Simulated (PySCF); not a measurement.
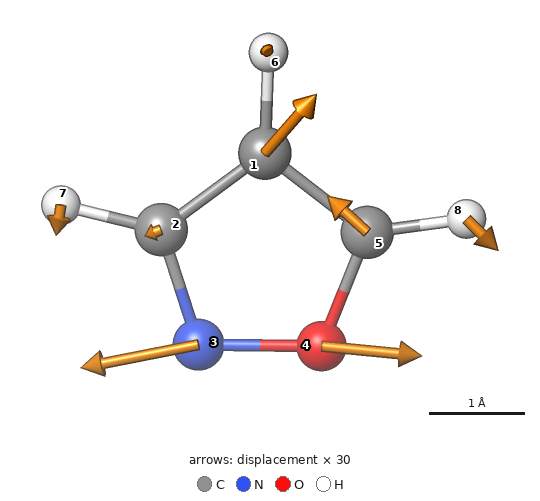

A relaxation of C$_{3}$H$_{3}$NO. The starting structure is drawn; orange arrows show the displacements, 30 times their true length. The two geometries are superimposed by the best rigid fit.

The picture is a ball-and-stick view, seen at a tilt.

The start comes from GFN2-xTB. Its atoms were then displaced at random by about 0.01 Å.

These are results of PBE0-D3(BJ)/def2-TZVP geometry optimisation, gas phase (PySCF), not measurements. 

Question: What happened in the run?

Answer: Over 7 geometry steps the energy falls by 0.159 eV. The largest move after the best rigid fit is that of N3, 0.043 Å. By element the largest moves are N 0.043 Å, O 0.036 Å, C 0.030 Å, H 0.016 Å. Among the contacts that change: N3–O4 1.296 → 1.373 Å, C1–C2 1.381 → 1.416 Å, C5–H8 1.056 → 1.079 Å, C1–H6 1.098 → 1.076 Å. Bond angles that change, for instance: O4–C5–H8 119.8° → 116.1°, C1–C5–O4 106.9° → 110.4°, C5–C1–H6 126.0° → 128.3°. Cost: 61 s on 1 thread of Arm Neoverse V2, on a shared host.
